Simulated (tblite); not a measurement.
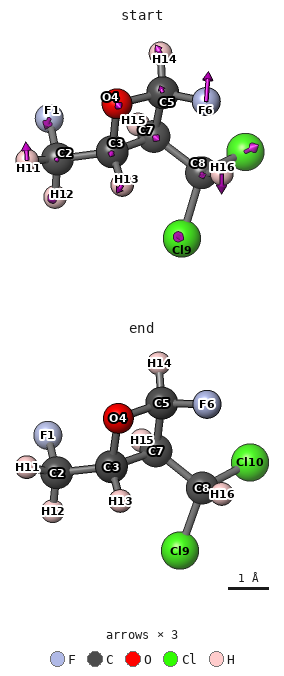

The structure of C5H6Cl2F2O before (top) and after (bottom) a relaxation, at one scale. The purple arrows give the displacements, magnified 3 times.

The picture is a ball-and-stick view, seen at a tilt.

These are results of GFN2-xTB geometry optimisation, gas phase (tblite), not measurements. 

Question: What changed between the two?

Answer: The atom that moves furthest after the best rigid fit is F6 (0.27 Å). By element the largest moves are F 0.27 Å, Cl 0.22 Å, H 0.18 Å, C 0.09 Å, O 0.08 Å. Among the contacts that change: C3–C7 1.505 → 1.543 Å, C3–O4 1.411 → 1.437 Å, C2–H11 1.119 → 1.094 Å, C5–C7 1.519 → 1.541 Å. Bond angles that change, for instance: F6–C5–H14 115.7° → 106.6°, C5–C7–C8 108.9° → 116.9°, C7–C5–H14 111.9° → 119.0°. The energy falls by 41.8 kJ/mol in 56 geometry steps.

The GFN2-xTB geometry optimisation behind this (16 atoms in its input) took 0.86 s (wall time) on one thread of Arm Neoverse N1, with a peak memory of 0.18 GiB. The host was shared with other jobs.
